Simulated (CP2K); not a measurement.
**C5H9N (pivalonitrile): a first try and a second**

Aim: energy and forces of C5H9N (pivalonitrile) at PM6.

The calculation is run with CP2K 2026.2.

1 further run of the same task is left out (it didn't finish).

### Step 1. The system as given

The species is C5H9N (15 atoms), meant as a singlet with charge 0. As SMILES, `CC(C)(C)C#N`. The coordinates come from a GFN2-xTB relaxation.

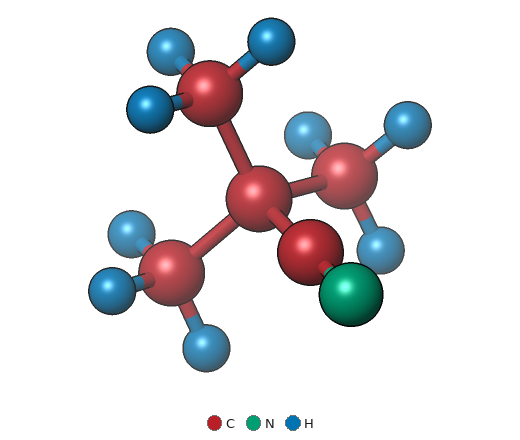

The structure, seen from a chosen angle (carbon red, nitrogen teal, hydrogen blue).

### Step 2. Try one

The input, molecule.xyz:

```xyz
15

C     -0.572280    -0.558720     1.250740
C     -0.056790     0.181440     0.010540
C      1.476170     0.152840    -0.034790
C     -0.643640    -0.432930    -1.266290
C     -0.485770     1.564500     0.092630
N     -0.823090     2.654700     0.159440
H     -0.258230    -1.599950     1.214940
H     -1.659040    -0.524050     1.293980
H     -0.177780    -0.107020     2.158820
H      1.844210     0.695380    -0.903230
H      1.822860    -0.876780    -0.094330
H      1.894780     0.610540     0.859240
H     -0.300890     0.109300    -2.145300
H     -0.329540    -1.470940    -1.352720
H     -1.730980    -0.398320    -1.243660
```

The input, calc.inp:

```
&force_eval
  method QS
  &dft
    charge 1
    &qs
      method PM6
      eps_default 1.0E-10
      &se
        &coulomb
          cutoff [angstrom] 50
          rc_range [angstrom] 0
        &end coulomb
        &exchange
          cutoff [angstrom] 50
          rc_range [angstrom] 0
        &end exchange
      &end se
    &end qs
    ! cluster boundary conditions
    &poisson
      periodic NONE
      poisson_solver ANALYTIC
    &end poisson
    ! SCF settings
    &scf
      scf_guess ATOMIC
      eps_scf 1.0E-07
      max_scf 80
      added_mos 2
      &diagonalization
        algorithm STANDARD
      &end diagonalization
      &mixing
        method DIRECT_P_MIXING
        alpha 0.4
      &end mixing
    &end scf
    &print
      &moments
        periodic F
        reference COM
        max_moment 1
      &end moments
      &mo ON
        energies T
        occupation_numbers T
        ndigits 6
        &each
          qs_scf 0
        &end each
        add_last NUMERIC
      &end mo
      &hirshfeld OFF
      &end hirshfeld
    &end print
  &end dft
  ! atoms, cell and kinds
  &subsys
    ! vacuum box
    &cell
      abc 15.6 16.3 16.3
      periodic NONE
    &end cell
    &topology
      coord_file_name molecule.xyz
      coord_file_format XYZ
      &center_coordinates
      &end center_coordinates
    &end topology
  &end subsys
  &print
    &forces ON
    &end forces
  &end print
&end force_eval
&global
  project calc
  run_type ENERGY_FORCE
  print_level MEDIUM
&end global
```

Command:

```console
$ OMP_NUM_THREADS=1 cp2k.psmp -i calc.inp -o calc.out
```

The program printed:

```text
CP2K| version string:                                       CP2K version 2026.2
 CP2K| Input file name                                                  calc.inp

[... 33 lines left out ...]
 SEMIEMPIRICAL|                            Exchange Integral cutoff/taper values
 SEMIEMPIRICAL| Cutoff [a.u.]                                             94.486
 SEMIEMPIRICAL| Taper  [a.u.]                                             94.486
 SEMIEMPIRICAL| Range  [a.u.]                                              0.000

 *******************************************************************************
 *   ___                                                                       *
 *  /   \                                                                      *
 * [ABORT]                                                                     *
 *  \___/            Use the LSD option for an odd number of electrons         *
 *    |                                                                        *
 *  O/|                                                                        *
 * /| |                                                                        *
 * / \                                                   qs_environment.F:2033 *
 *******************************************************************************

 ===== Routine Calling Stack =====

            2 qs_init_subsys
            1 CP2K
```

Run time: 0.8 s. Hardware: 1 thread of Intel Xeon 6975P-C (Granite Rapids), shared host; peak memory 0.17 GiB.

### Step 3. Reading the log

The input was rejected.

The telling line is `\___/            Use the LSD option for an odd number of electrons`. The fault: the electron count doesn't fit the spin or reference typed: an even count needs an odd multiplicity, an odd count an even one. To mend it: charge 0 in place of 1. That is the species meant; for the charge typed, the multiplicity would have to change.

### Step 4. Second attempt

molecule.xyz is that of step 2.

The input, calc.inp:

```
&FORCE_EVAL
   METHOD QUICKSTEP
   &DFT
      &QS
         METHOD PM6
         EPS_DEFAULT 1.0E-10
         &SE
            &COULOMB
               CUTOFF [angstrom] 50
               RC_RANGE [angstrom] 0
            &END
            &EXCHANGE
               CUTOFF [angstrom] 50
               RC_RANGE [angstrom] 0
            &END
         &END
      &END
      &POISSON
         PERIODIC NONE
         POISSON_SOLVER ANALYTIC
      &END
      # self-consistent field
      &SCF
         SCF_GUESS ATOMIC
         EPS_SCF 1.0E-07
         MAX_SCF 80
         ADDED_MOS 2
         &DIAGONALIZATION
            ALGORITHM STANDARD
         &END
         &MIXING
            METHOD DIRECT_P_MIXING
            ALPHA 0.4
         &END
      &END
      &PRINT
         &MOMENTS
            PERIODIC F
            REFERENCE COM
            MAX_MOMENT 1
         &END
         &MO ON
            ENERGIES T
            OCCUPATION_NUMBERS T
            NDIGITS 6
            &EACH
               QS_SCF 0
            &END
            ADD_LAST NUMERIC
         &END
         &HIRSHFELD OFF
         &END
      &END
   &END
   &SUBSYS
      &CELL
         ABC 15.6 16.3 16.3
         PERIODIC NONE
      &END
      &TOPOLOGY
         COORD_FILE_NAME molecule.xyz
         COORD_FILE_FORMAT XYZ
         &CENTER_COORDINATES
         &END
      &END
   &END
   # extra output
   &PRINT
      &FORCES ON
      &END
   &END
&END

&GLOBAL
   PROJECT_NAME calc
   RUN_TYPE ENERGY_FORCE
   PRINT_LEVEL MEDIUM
&END
```

Command:

```console
$ OMP_NUM_THREADS=1 cp2k.psmp calc.inp > calc.out
```

The program printed:

```text
CP2K| version string:                                       CP2K version 2026.2
[...]
 GLOBAL| Method name                                                        CP2K
[...]
 GLOBAL| Run type                                                   ENERGY_FORCE
[...]
                             - Atoms:                                         15
[...]
                             - Spherical basis functions:                     33
[...]
 Number of electrons:                                                         34
[...]
     1 P_Mix/Diag. 0.40E+00    0.0     0.93686309       -23.3222585660 -2.33E+01
[...]
    21 DIIS/Diag.  0.95E-07    0.0     0.00000008       -33.5994333445 -1.21E-13
  *** SCF run converged in    21 steps ***
  Core-core repulsion energy [eV]:                           3017.13018185573901
  Core Hamiltonian energy [eV]:                             -1453.32953905800719
  Two-electron integral energy [eV]:                        -4956.17544179468314
  Electronic energy [eV]:                                   -3931.41725995534853
  Total energy [eV]:                                         -914.28707809960986
  Atomic reference energy [eV]:                               914.46877324315733
  Heat of formation [kcal/mol]:                                 4.18998988057292
[...]
 SE_DIPOLE| Moment [Debye]         -1.10564462       3.56809584       0.21385181
 SE_DIPOLE| Derivative [a.u.]       0.00000000       0.00000000       0.00000000
 ENERGY| Total FORCE_EVAL ( QS ) energy [hartree]            -33.599433344486911
 FORCES| Atomic forces [hartree/bohr]
 FORCES|   Atom     x               y               z               |f|
 FORCES|      1  1.41101486E-03  6.35276945E-04 -2.74937533E-03   3.15493335E-03
 FORCES|      2  4.65526257E-03 -1.44906567E-02 -9.73970369E-04   1.52512038E-02
 FORCES|      3 -3.24852136E-03 -8.60397432E-04  7.46921976E-05   3.36136188E-03
 FORCES|      4  1.56377552E-03  5.44891379E-04  2.85115061E-03   3.29717459E-03
 FORCES|      5  1.34068468E-03 -4.34755610E-03 -2.00284123E-04   4.55398651E-03
 FORCES|      6 -9.32934662E-03  3.00481424E-02  1.75204717E-03   3.15118587E-02
 FORCES|      7 -2.12480534E-04 -4.71563718E-03  2.61494562E-03   5.39632491E-03
 FORCES|      8 -4.66480053E-03 -1.43397621E-03  2.47751467E-03   5.47309152E-03
 FORCES|      9  4.50836417E-04 -1.79267802E-05  5.41914464E-03   5.43789514E-03
 FORCES|     10  4.22072895E-03  1.65223033E-03 -3.09952269E-03   5.49103440E-03
 FORCES|     11  4.45925961E-03 -3.13656132E-03 -2.78014075E-04   5.45896556E-03
 FORCES|     12  4.39783471E-03  1.34573499E-03  3.00018886E-03   5.49118257E-03
 FORCES|     13  1.40637299E-04  5.25592772E-04 -5.44639757E-03   5.47350647E-03
[...]
```

Run time: 0.92 s. Hardware: 1 thread of Intel Xeon 6975P-C (Granite Rapids), shared host; peak memory 0.18 GiB.

### Step 5. Outcome

At PM6:

| quantity | value |
| --- | --- |
| total energy | -33.59943 Eh |
| dipole moment | 3.74 D |
| HOMO energy | -12.03 eV |
| LUMO energy | 1.44 eV |
| HOMO–LUMO gap | 13.47 eV |
| heat of formation at this unrelaxed shape | 4.2 kcal/mol |
| largest force on an atom | 1.620 eV/Å |

In words: The largest force is 1.62 eV/Å: the shape isn't a stationary point for this species at this level.
